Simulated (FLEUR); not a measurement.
## Magnetic state of Co4 Ru2 Co4 0001 from several starts

Does Co4 Ru2 Co4 0001 prefer parallel or opposed moments?

Method: PBE; all-electron FLAPW film, Dirac cores, scalar-relativistic bands, in FLEUR MaX-R8.1.

### 1. The starting structure

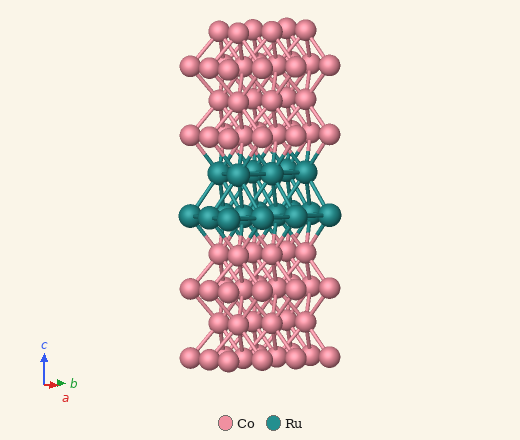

The starting structure, seen from the side, with the c axis up (cobalt pink, ruthenium teal). 2×3×1 cells are drawn. Bonds to atoms that aren't drawn are left out. Some periodic images of atoms are drawn too.

The cell holds 10 atoms: 8 Co and 2 Ru. Cell: a = 2.706 Å, b = 2.706 Å, c = 28.542 Å, α = 90.0°, β = 90.0°, γ = 120.0°. Ideal sites on the substrate's mesh, layer spacings from atomic volumes, unrelaxed. Vacuum lies along c.

Structure file:

```xyz
10
Lattice="2.7060 0.0000 0.0000 -1.3530 2.3435 0.0000 0.0000 0.0000 28.5420" Properties=species:S:1:pos:R:3
Co    0.0000    0.0000    6.0000
Co    0.0000    1.5623    7.7504
Co    0.0000    0.0000    9.5008
Co    0.0000    1.5623   11.2512
Ru    0.0000    0.0000   13.1987
Ru    0.0000    1.5623   15.3433
Co    0.0000    0.0000   17.2909
Co    0.0000    1.5623   19.0413
Co    0.0000    0.0000   20.7917
Co    0.0000    1.5623   22.5421
```

It is built of layers of Co (space group 194) and Ru (space group 194).

### 2. Order 1, typed as ferro ++++++++

The parallel start is the test of whether parallel moments hold.

inpgen writes inp.xml from crystal.txt; cutoffs, mixing, functional, smearing and local orbitals are then set in the file. The k list default-1 (kpts.xml, not shown) is a Γ-centred 20×20×1 mesh; where the ranks do not divide the number of points, some are split in two of half the weight.

inp.xml reads:

```
<?xml version="1.0" encoding="UTF-8" standalone="no"?>
<fleurInput fleurInputVersion="0.39">
   <comment>
      Co4Ru
   </comment>
   <calculationSetup>
      <cutoffs Kmax="3.89" Gmax="11.7" GmaxXC="11.7" numbands="0"/>
      <scfLoop itmax="150" minDistance="0.00002" maxIterBroyd="15" imix="Anderson" alpha="0.03" precondParam="0.0" spinf="2.0" sdNocoIR="T"/>
      <coreElectrons ctail="T" frcor="F" kcrel="0" coretail_lmax="0"/>
      <xcFunctional name="pbe" relativisticCorrections="F"/>
      <magnetism jspins="2"/>
      <soc l_soc="F" theta="0.0" phi="0.0" spav="F"/>
      <expertModes spex="0" secvar="F"/>
      <geometryOptimization l_f="F" forcealpha="1.0" forcemix="BFGS" epsdisp="0.00001" epsforce="0.00001"/>
      <ldaU l_linMix="F" mixParam="0.05" spinf="1.0"/>
   </calculationSetup>
   <cell>
      <bzIntegration valenceElectrons="164.0" mode="hist" fermiSmearingEnergy="0.00183747">
         <kPointListSelection listName="default-1"/>
         <xi:include xmlns:xi="http://www.w3.org/2001/XInclude" href="kpts.xml"> </xi:include>
      </bzIntegration>
      <xi:include xmlns:xi="http://www.w3.org/2001/XInclude" href="sym.xml"> </xi:include>
      <filmLattice scale="1.0" dVac="36.28" dTilda="38.78">
         <bravaisMatrixFilm>
            <row-1>    5.1135991739620046    -0.0000000651577568</row-1>
            <row-2>   -2.5567995305443318     4.4285068219946586</row-2>
         </bravaisMatrixFilm>
         <vacuumEnergyParameters vacuum="1" spinUp="-.25" spinDown="-.25"/>
      </filmLattice>
   </cell>
   <atomSpecies>
      <species name="Cobalt (Co1.800" element="Co" atomicNumber="27">
         <mtSphere radius="2.11" gridPoints="697" logIncrement="0.017"/>
         <atomicCutoffs lmax="8" lnonsphr="6"/>
         <electronConfig flipSpins="F">
            <coreConfig>(1s1/2) (2s1/2) (2p1/2) (2p3/2)</coreConfig>
            <valenceConfig>(3s1/2) (3p1/2) (3p3/2) (4s1/2) (3d3/2) (3d5/2)</valenceConfig>
            <stateOccupation state="(3d3/2)" spinUp="1.4" spinDown="1.4"/>
            <stateOccupation state="(3d5/2)" spinUp="3.0" spinDown="1.2"/>
         </electronConfig>
         <energyParameters s="4" p="4" d="3" f="4"/>
         <lo type="SCLO" l="0" n="3" eDeriv="0"/>
         <lo type="SCLO" l="1" n="3" eDeriv="0"/>
      </species>
      <species name="Ruthenium (Ru)" element="Ru" atomicNumber="44">
         <mtSphere radius="2.38" gridPoints="787" logIncrement="0.016"/>
         <atomicCutoffs lmax="8" lnonsphr="6"/>
         <electronConfig flipSpins="F">
            <coreConfig>(1s1/2) (2s1/2) (2p1/2) (2p3/2) (3s1/2) (3p1/2) (3p3/2) (4s1/2) (3d3/2) (3d5/2)</coreConfig>
            <valenceConfig>(4p1/2) (4p3/2) (5s1/2) (4d3/2) (4d5/2)</valenceConfig>
            <stateOccupation state="(5s1/2)" spinUp="0.500000" spinDown="0.500000"/>
            <stateOccupation state="(4d3/2)" spinUp="1.400000" spinDown="1.400000"/>
            <stateOccupation state="(4d5/2)" spinUp="2.100000" spinDown="2.100000"/>
         </electronConfig>
         <energyParameters s="5" p="5" d="4" f="4"/>
         <lo type="SCLO" l="1" n="4" eDeriv="0"/>
      </species>
   </atomSpecies>
   <atomGroups>
      <atomGroup species="Cobalt (Co1.800">
         <filmPos label="                   1">-1.000/6.000 1.000/6.000 -15.6299792720</filmPos>
         <filmPos label="                  10">1.000/6.000 -1.000/6.000 15.6299792720</filmPos>
         <force calculate="T" relaxXYZ="TTT"/>
      </atomGroup>
      <atomGroup species="Cobalt (Co1.800">
         <filmPos label="                   2">1.000/6.000 -1.000/6.000 -12.3222061071</filmPos>
         <filmPos label="                   9">-1.000/6.000 1.000/6.000 12.3222061071</filmPos>
         <force calculate="T" relaxXYZ="TTT"/>
      </atomGroup>
      <atomGroup species="Cobalt (Co1.800">
         <filmPos label="                   3">-1.000/6.000 1.000/6.000 -9.0144329422</filmPos>
         <filmPos label="                   8">1.000/6.000 -1.000/6.000 9.0144329422</filmPos>
         <force calculate="T" relaxXYZ="TTT"/>
      </atomGroup>
      <atomGroup species="Cobalt (Co1.800">
         <filmPos label="                   4">1.000/6.000 -1.000/6.000 -5.7066597773</filmPos>
         <filmPos label="                   7">-1.000/6.000 1.000/6.000 5.7066597773</filmPos>
         <force calculate="T" relaxXYZ="TTT"/>
      </atomGroup>
      <atomGroup species="Ruthenium (Ru)">
         <filmPos label="                   5">-1.000/6.000 1.000/6.000 -2.0264000816</filmPos>
         <filmPos label="                   6">1.000/6.000 -1.000/6.000 2.0264000816</filmPos>
         <force calculate="T" relaxXYZ="TTT"/>
      </atomGroup>
   </atomGroups>
   <output dos="F" band="F" slice="F">
      <bandDOS minEnergy="-.5*Htr" maxEnergy="0.5*Htr" sigma="0.015" storeEVData="T"/>
      <plotting iplot="0" polar="F">
         <plot TwoD="T" vec1="  1.0  0.0  0.0" vec2="  0.0  1.0  0.0" vec3="  0.0  0.0  1.0" zero="  0.0  0.0 -0.5" file="plot"/>
      </plotting>
      <moessbauerParams electricFieldGradient="F" isomerShift="F" coreHyperfine="F" valenceHyperfine="F"/>
   </output>
</fleurInput>
```

crystal.txt reads:

```
Co4Ru
&input film=T cartesian=F /
2.70600014859  -0.00000003448  0.00000000000
-1.35300004443  2.34346488856  0.00000000000
0.00000000000  0.00000000000  1.00000000000
1.8897261246
1.0 1.0 1.0

10
27 0.00000000000  0.00000000000  -15.62997927201 : 1.800
27 0.33333333333  0.66666666667  -12.32220610712 : 1.800
27 0.00000000000  0.00000000000  -9.01443294223 : 1.800
27 0.33333333333  0.66666666667  -5.70665977734 : 1.800
44 0.00000000000  0.00000000000  -2.02640008161
44 0.33333333333  0.66666666667  2.02640008161
27 0.00000000000  0.00000000000  5.70665977734 : 1.800
27 0.33333333333  0.66666666667  9.01443294223 : 1.800
27 0.00000000000  0.00000000000  12.32220610712 : 1.800
27 0.33333333333  0.66666666667  15.62997927201 : 1.800

&kpt div1=20 div2=20 div3=1 gamma=T /
```

Launch:

```
$ OMP_NUM_THREADS=1 inpgen -f crystal.txt > inpgen.log  # inp.xml is then edited as shown
$ OMP_NUM_THREADS=1 mpirun -n 4 fleur_MPI > fleur.log
```

What it wrote:

```text
Welcome to FLEUR        (www.flapw.de)
      MaX-Release 8.1          (www.max-centre.eu)

 ========== k-point set info ==========
 Selected k-point list: default-1
 k-point list type: mesh
 20 x 20 x 1
 Number of k points: 44

 ------------Calculation Setup---------------------------
 Number of MPI-tasks      :            4
 Number of PE/node        :            4
 Number of OMP-threads    :            1
 k-points in parallel     :            4
 pe's per k-point         :            1
 No of k-point loops      :           11
 Eigenvalue solver        :       lapack
 Number of basis functions:          955
 Approximate size of matrices (H+S) per k-point:         0.014 GB
 --------------------------------------------------------
 Iteration:     1   Distance:      49.53112363 me/bohr^3
 Iteration:     2   Distance:      54.88998576 me/bohr^3
 Iteration:     3   Distance:      69.03307956 me/bohr^3
 Iteration:     4   Distance:      29.51354782 me/bohr^3
 Iteration:     5   Distance:      18.85096591 me/bohr^3
 Iteration:     6   Distance:      20.64884379 me/bohr^3
 Iteration:     7   Distance:      14.56925536 me/bohr^3
 Iteration:     8   Distance:      11.79516418 me/bohr^3
 Iteration:     9   Distance:      10.06181792 me/bohr^3
 Iteration:    10   Distance:      14.07595387 me/bohr^3
[... 41 iterations left out ...]
 Iteration:    52   Distance:       0.00011778 me/bohr^3
 Iteration:    53   Distance:       0.00013573 me/bohr^3
 Iteration:    54   Distance:       0.00007336 me/bohr^3
 Iteration:    55   Distance:       0.00003780 me/bohr^3
 Iteration:    56   Distance:       0.00002906 me/bohr^3
 Iteration:    57   Distance:       0.00002276 me/bohr^3
 Iteration:    58   Distance:       0.00003066 me/bohr^3
 Iteration:    59   Distance:       0.00003823 me/bohr^3
 Iteration:    60   Distance:       0.00002579 me/bohr^3
 Iteration:    61   Distance:       0.00001552 me/bohr^3

 ********************************************************************
 Run finished successfully
 Stop message:
   all done
 ********************************************************************

--- out.xml (last complete iteration) ---
<iteration numberForCurrentRun="   61" overallNumber="   61">
         [... left out ...]
         <bandgap value="0.0004362260" units="eV"/>
         <sumValenceSingleParticleEnergies value="-213.1898249631" units="Htr"/>
         <FermiEnergy value="-0.1656909647" units="Htr"/>
         <valenceDensity>
            <mtCharges spin="1">
               <mtCharge atomType="1" total="8.6335464" s="1.1505343" p="3.0789340" d="4.3973203" f="0.0052038"/>
               <mtCharge atomType="2" total="8.6494321" s="1.1599991" p="3.1217788" d="4.3558121" f="0.0090971"/>
               <mtCharge atomType="3" total="8.6083274" s="1.1622306" p="3.1228095" d="4.3115757" f="0.0090082"/>
               <mtCharge atomType="4" total="8.4654233" s="1.1616856" p="3.1287775" d="4.1631022" f="0.0092823"/>
               <mtCharge atomType="5" total="6.1579999" s="0.1704089" p="3.1355062" d="2.8172583" f="0.0272758"/>
            </mtCharges>
            <mtCharges spin="2">
               <mtCharge atomType="1" total="6.7952737" s="1.1535360" p="3.0944621" d="2.5410041" f="0.0050123"/>
               <mtCharge atomType="2" total="6.9175331" s="1.1646039" p="3.1478361" d="2.5936717" f="0.0091579"/>
               <mtCharge atomType="3" total="6.9685669" s="1.1652827" p="3.1465848" d="2.6456241" f="0.0088604"/>
               <mtCharge atomType="4" total="7.1083323" s="1.1615416" p="3.1435692" d="2.7915179" f="0.0093475"/>
               <mtCharge atomType="5" total="6.2294200" s="0.1748859" p="3.1433642" d="2.8768232" f="0.0270943"/>
            </mtCharges>
            <spinDependentCharge spin="1" total="88.2601184" interstitial="7.0994518" mtSpheres="81.0294583" vacuum1="0.0656041"/>
            <spinDependentCharge spin="2" total="75.7398819" interstitial="7.5854387" mtSpheres="68.0382520" vacuum1="0.0580956"/>
            <totalCharge value="164.0000002960"/>
         </valenceDensity>
         [... left out ...]
         <allElectronCharges>
            <spinDependentCharge spin="1" total="158.2601183" interstitial="7.1040347" mtSpheres="151.0248754" vacuum1="0.0656041"/>
            <spinDependentCharge spin="2" total="145.7398819" interstitial="7.5900287" mtSpheres="138.0336621" vacuum1="0.0580956"/>
            <totalCharge value="304.0000002715"/>
         </allElectronCharges>
         <magneticMomentsInMTSpheres units="muBohr">
            <globalMagMoment atomType="1" vec="0.00000   0.00000   1.83827"/>
            <localMagMoment atomType="1" vec="0.00000   0.00000   1.83827"/>
            <globalMagMoment atomType="2" vec="0.00000   0.00000   1.73190"/>
            <localMagMoment atomType="2" vec="0.00000   0.00000   1.73190"/>
            <globalMagMoment atomType="3" vec="0.00000   0.00000   1.63976"/>
            <localMagMoment atomType="3" vec="0.00000   0.00000   1.63976"/>
            <globalMagMoment atomType="4" vec="0.00000   0.00000   1.35709"/>
            <localMagMoment atomType="4" vec="0.00000   0.00000   1.35709"/>
            <globalMagMoment atomType="5" vec="0.00000   0.00000  -0.07142"/>
            <localMagMoment atomType="5" vec="0.00000   0.00000  -0.07142"/>
         </magneticMomentsInMTSpheres>
         <moessbauerParams unitsHFF="kG" unitsIS="e/bohr^3" unitsEFG="Htr/bohr^2">
         </moessbauerParams>
         <totalEnergy value="   -20211.3810312022" units="Htr">
            <sumOfEigenvalues value="   -11981.1086681257">
               <coreElectrons value="-11767.9188431626"/>
               <valenceElectrons value="-213.1898249631"/>
            </sumOfEigenvalues>
            <densityCoulombPotentialIntegral value="-31755.7968345085"/>
            <densityEffectivePotentialIntegral value="-32724.9824073919"/>
            <chargeDenXCDenIntegral value="-745.2352173092"/>
            <FockExchangeEnergyValence value="0.0000000000"/>
            <FockExchangeEnergyCore value="0.0000000000"/>
            <atomTypeDependentContributions atomType="1">
               <electronNucleiInteractionDifferentMTs value="3329.1370942533"/>
               <MadelungTerm value="-13.8812015530"/>
            </atomTypeDependentContributions>
            <atomTypeDependentContributions atomType="2">
               <electronNucleiInteractionDifferentMTs value="3331.0683910582"/>
               <MadelungTerm value="-11.8098644388"/>
            </atomTypeDependentContributions>
            <atomTypeDependentContributions atomType="3">
               <electronNucleiInteractionDifferentMTs value="3331.2437378719"/>
               <MadelungTerm value="-11.7120060029"/>
            </atomTypeDependentContributions>
            <atomTypeDependentContributions atomType="4">
               <electronNucleiInteractionDifferentMTs value="3331.1055652897"/>
               <MadelungTerm value="-11.8124952146"/>
            </atomTypeDependentContributions>
            <atomTypeDependentContributions atomType="5">
               <electronNucleiInteractionDifferentMTs value="10940.9617396625"/>
               <MadelungTerm value="-19.3890405598"/>
            </atomTypeDependentContributions>
            <tkbTimesEntropy value="0.0037834214"/>
            <freeEnergy value="-20211.3848146236"/>
            <extrapolationTo0K value="-20211.3829229129"/>
         </totalEnergy>
         <densityConvergence units="me/bohr^3">
            <chargeDensity spin="1" distance="0.0000069850"/>
            <chargeDensity spin="2" distance="0.0000098056"/>
            <overallChargeDensity distance="0.0000069996"/>
            <spinDensity distance="0.0000155204"/>
         </densityConvergence>
      </iteration>
```

Elapsed: 12 min, on 4 MPI ranks of Arm Neoverse V2, shared host; peak memory 0.56 GiB; 47 min of CPU time.

Spin moment in the muffin-tin sphere by atom:

| atom | spin moment in the muffin-tin sphere (μB) |
| --- | --- |
| Co1 | 1.84 |
| Co2 | 1.73 |
| Co3 | 1.64 |
| Co4 | 1.36 |
| Ru5 | -0.07 |
| Ru6 | -0.07 |
| Co7 | 1.36 |
| Co8 | 1.64 |
| Co9 | 1.73 |
| Co10 | 1.84 |

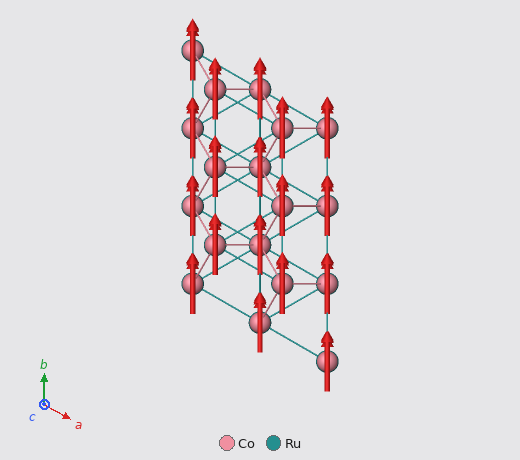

Spin moment in the muffin-tin sphere as arrows, the longest 1.84 μB. Up and down stand for the sign. Arrows give size and sign along the axis of quantisation, drawn up and down the page. Bonds to atoms that aren't drawn are left out. 2×3×1 cells are drawn. Some periodic images of atoms are drawn too.

Read from the output:

| Property | Result |
| --- | --- |
| free energy | -549979.7988 eV |
| program's band gap on this mesh (in a metal only a level spacing) | 4.36e-4 eV |
| net moment | 12.52 μB |
| final state | ferromagnetic, with opposed induced moments |

After 61 cycles the largest moment stands at 1.84 μB.

[end of part 1 of 2]

[Logs and program files are shortened in this print: banners, set-up blocks, solver, clock and traceback lines can be left out without a mark of their own.]

[Logs are printed without paths, hosts, clocks, repeated set-up lines and the standing remarks that a program may print on its own settings, such as how far it seeks lower states.]

[Hosts, paths, dates, database ids (printed as entryN), source tags and the programs' standing remarks are cut or masked in the printed files.]

[Where a cell is said to come from a database of computed structures, the database is the Materials Project.]
